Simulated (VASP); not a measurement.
# Structure of Ga₄As₃P

Ga₄As₃P (space group P4̄3m, No. 215), with a = 5.555 Å. The picture shows the structure after relaxing cell and atoms with LDA in VASP.

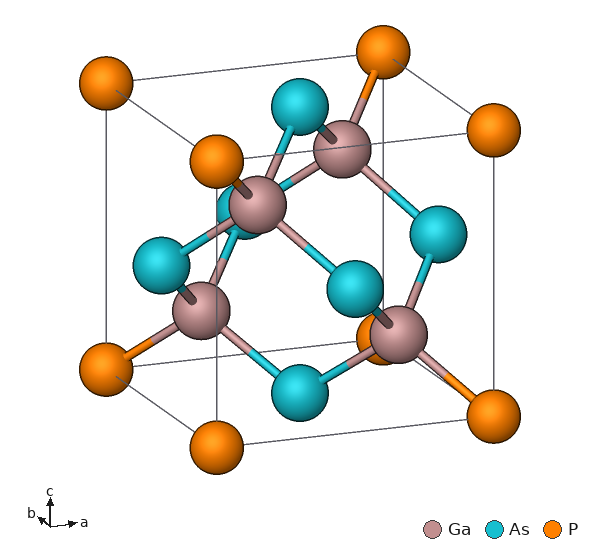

The picture shows more atoms than one cell owns: a corner is shared by eight cells, an edge by four and a face by two. That gives:

| element | place | drawn | share of each | atoms |
| --- | --- | --- | --- | --- |
| Ga | inside | 4 | 1 | 4 |
| As | on a face | 6 | 1/2 | 3 |
| P | at a corner | 8 | 1/8 | 1 |

So the cell holds 4 Ga, 3 As and 1 P, which is one formula unit of Ga₄As₃P.

Its volume is 171.40 Å³ and the atoms in it weigh 534.63 u, so the density is 534.63 × 1.6605 / 171.40 = 5.18 g/cm³.

This arrangement was built for the calculation; it isn't taken from a measured crystal.

The run (VASP, cell relaxation, LDA, Ga4As3P, 8 atoms, k-mesh 4×4×4, cutoff 500 eV) took 21 s on 16 MPI ranks of Intel Xeon Platinum 8488C (Sapphire Rapids), shared host.
